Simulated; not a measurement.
# wB97M-V/6-31G(d) (spherical functions) run of C4H11N (tert-butylamine)

What is the vertical ionisation energy of C4H11N (tert-butylamine) at wB97M-V/6-31G* (spherical functions)? 

The results are computed with an electronic-structure code.

59 further runs of the same task are left out: 59 set aside as unsound or not needed.

### 1 The structure to begin with

The species is C4H11N (16 atoms), meant as a singlet with charge 0. SMILES: `CC(C)(C)N`. The shape is that of a PBE0-D4/def2-TZVP optimisation. This is one conformer, not always the lowest.

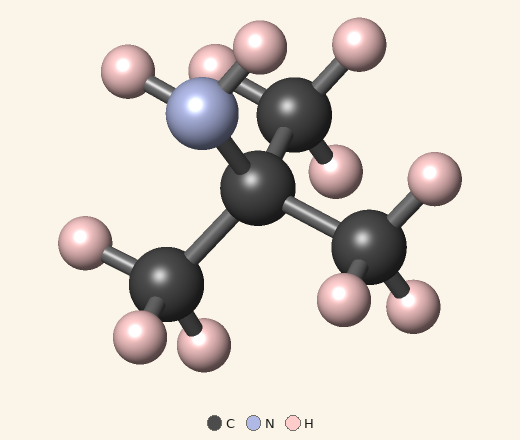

Viewed from a chosen angle; carbon dark grey, nitrogen light blue, hydrogen pink.

### 2 A single-point energy at wB97M-V/6-31G(d) (spherical functions)

File run.yaml:

```yaml
basis:
  gaussian:
    orbitals: 6-31G_st_-spherical.json
crystal:
  periodic: [false, false, false]
  atoms:
    - {symbol: C, position_ang: [-0.239600, 0.658600, -1.338700]}
    - {symbol: C, position_ang: [-0.060500, 0.097800, 0.065900]}
    - {symbol: C, position_ang: [1.355300, 0.368900, 0.557100]}
    - {symbol: C, position_ang: [-0.325800, -1.408700, 0.058800]}
    - {symbol: "N", position_ang: [-0.977400, 0.822100, 0.947900]}
    - {symbol: H, position_ang: [-0.050800, 1.733700, -1.344200]}
    - {symbol: H, position_ang: [-1.260100, 0.490800, -1.696400]}
    - {symbol: H, position_ang: [0.443500, 0.177300, -2.042300]}
    - {symbol: H, position_ang: [1.492100, -0.009500, 1.574800]}
    - {symbol: H, position_ang: [1.554700, 1.442100, 0.564700]}
    - {symbol: H, position_ang: [2.092300, -0.121800, -0.082800]}
    - {symbol: H, position_ang: [-0.212700, -1.824800, 1.064200]}
    - {symbol: H, position_ang: [0.365500, -1.938200, -0.603300]}
    - {symbol: H, position_ang: [-1.344000, -1.619200, -0.281400]}
    - {symbol: H, position_ang: [-0.896300, 0.471000, 1.896000]}
    - {symbol: H, position_ang: [-1.936300, 0.660000, 0.659900]}
accuracy: high
output: {orbitals: {seedname: orbitals}}
hamiltonian:
  xc: {name: wB97M-V}
```

The basis set 6-31G* is read from a file made from the Basis Set Exchange's data (not shown).

Started as:

```console
$ dft run run.yaml --threads 1 --pin off --max-ram 3480MiB --events-out events.jsonl --progress --plain --runs-dir runs
```

The program printed:

```text
Warning: RAYON_NUM_THREADS=1 ignored (pool sized by the plan → 1); use --threads N
Functional definition: wB97M-V
  name "wB97M-V"
  parameter omega = 0.3/bohr
  parameter cx = 0.15
  parameter cx01 = 1.007
  parameter cx10 = 0.259
  parameter css00 = 0.443
  parameter css04 = -1.437
  parameter css10 = -4.535
  parameter css20 = -3.390
  parameter css43 = 4.278
  parameter cos00 = 1.000
  parameter cos10 = 1.358
  parameter cos20 = 2.924
  parameter cos21 = -8.812
  parameter cos60 = -1.390
  parameter cos61 = 9.142
  parameter b = 6.0
  parameter c = 0.01
  gx(w, u) = 1 - cx + cx01*u + cx10*w
  gss(w, u) = css00 + css04*u^4 + css10*w + css20*w^2 + css43*w^4*u^3
  gos(w, u) = cos00 + cos10*w + (cos20 + cos21*u)*w^2 + (cos60 + cos61*u)*w^6
  exchange = spin_sum(e_x_unif_sr(omega)*gx(b97_w, b97_u_x)) + cx*exact_x_sr(omega) + exact_x_lr(omega)
  correlation = spin_sum(e_c_pw_mod_same_spin*gss(b97_w, b97_u_same))
      + integral(e_c_pw_mod_opposite_spin*gos(b97_w_opposite, b97_u_opposite)) + vv10(b, c)
2410 factors; integrals over basis functions are off by at most 3.3e-9 eV
406 factors; integrals over basis functions are off by at most 1.5e-9 eV
mean field evaluation 1: about -5809.0193 eV, gradient 4.7e1 eV
mean field evaluation 2: about -5811.2042 eV, gradient 3.6e1 eV
mean field evaluation 4: about -5813.9922 eV, gradient 1.3e0 eV
mean field evaluation 8: about -5814.2354 eV, gradient 3.3e-2 eV
mean field evaluation 16: about -5814.2354 eV, gradient 1.1e-5 eV
mean field -5814.23543971 eV, -213.6692113791 hartree, gradient 6.4e-8 eV, S^2 0.000000; 0 other end points of the search recorded, 0 dependent functions left out
reference -5814.23544327 eV, -213.6692115097 hartree; 21, 21 occupied and 71, 71 virtual orbitals, 2410 factors
Total energy: -5814.23544327 eV, -213.6692115097 hartree
```

It took 1.8 min on 1 thread of Arm Neoverse V2, shared host; peak memory 0.72 GiB.

### 3 The doublet cation at the same level

File in.yaml:

```yaml
crystal:
  periodic: [false, false, false]
  atoms:
    - {symbol: C, position_ang: [-0.239600, 0.658600, -1.338700]}
    - {symbol: C, position_ang: [-0.060500, 0.097800, 0.065900]}
    - {symbol: C, position_ang: [1.355300, 0.368900, 0.557100]}
    - {symbol: C, position_ang: [-0.325800, -1.408700, 0.058800]}
    - {symbol: N, position_ang: [-0.977400, 0.822100, 0.947900]}
    - {symbol: H, position_ang: [-0.050800, 1.733700, -1.344200]}
    - {symbol: H, position_ang: [-1.260100, 0.490800, -1.696400]}
    - {symbol: H, position_ang: [0.443500, 0.177300, -2.042300]}
    - {symbol: H, position_ang: [1.492100, -0.009500, 1.574800]}
    - {symbol: H, position_ang: [1.554700, 1.442100, 0.564700]}
    - {symbol: H, position_ang: [2.092300, -0.121800, -0.082800]}
    - {symbol: H, position_ang: [-0.212700, -1.824800, 1.064200]}
    - {symbol: H, position_ang: [0.365500, -1.938200, -0.603300]}
    - {symbol: H, position_ang: [-1.344000, -1.619200, -0.281400]}
    - {symbol: H, position_ang: [-0.896300, 0.471000, 1.896000]}
    - {symbol: H, position_ang: [-1.936300, 0.660000, 0.659900]}
basis:
  gaussian:
    orbitals: 6-31G_st_-spherical.json
magnetization:
  spin_polarized: true
  initial_magnetization: 1
output: {orbitals: {seedname: orbitals}}
total_charge: 1
accuracy: high
hamiltonian:
  xc: {name: wB97M-V}
```

The basis set 6-31G* is read from a file made from the Basis Set Exchange's data (not shown).

Started as:

```console
$ dft run in.yaml --threads 1 --pin off --max-ram 3480MiB --events-out events.jsonl --progress --plain --runs-dir runs
```

The program printed, shortened:

```text
Warning: RAYON_NUM_THREADS=1 ignored (pool sized by the plan → 1); use --threads N
[... 2 set-up lines as earlier in the session ...]
[...]
  gx(w, u) = 1 - cx + cx01*u + cx10*w
  gss(w, u) = css00 + css04*u^4 + css10*w + css20*w^2 + css43*w^4*u^3
  gos(w, u) = cos00 + cos10*w + (cos20 + cos21*u)*w^2 + (cos60 + cos61*u)*w^6
[...]
      + integral(e_c_pw_mod_opposite_spin*gos(b97_w_opposite, b97_u_opposite)) + vv10(b, c)
2410 factors; integrals over basis functions are off by at most 3.3e-9 eV
405 factors; integrals over basis functions are off by at most 1.6e-9 eV
[...]
mean field -5805.16994303 eV, -213.3360605207 hartree, gradient 4.7e-8 eV, S^2 0.753947; 0 other end points of the search recorded, 0 dependent functions left out
reference -5805.16994650 eV, -213.3360606485 hartree; 21, 20 occupied and 71, 72 virtual orbitals, 2410 factors
Total energy: -5805.16994650 eV, -213.3360606485 hartree
```

Wall time 3.1 min (1 thread of Arm Neoverse V2, shared host); peak memory 1.3 GiB.

### 4 What came out

At wB97M-V/6-31G* (spherical functions):

```
                                          quantity          value
                      singlet C4H11N: total energy  -213.66921 Eh
                       singlet C4H11N: HOMO energy       -8.87 eV
                       singlet C4H11N: LUMO energy        4.10 eV
                     singlet C4H11N: HOMO–LUMO gap       12.97 eV
                      doublet cation: total energy  -213.33606 Eh
doublet cation: HOMO energy (highest over α and β)      -16.94 eV
 doublet cation: LUMO energy (lowest over α and β)       -9.14 eV
                              doublet cation: ⟨S²⟩          0.754
vertical ionisation energy (to the doublet cation)       9.065 eV
```

In words: The vertical ionisation energy comes to 9.07 eV (875 kJ/mol). −ε(HOMO) before ionisation, 8.87 eV, is 0.20 eV below this ionisation energy.
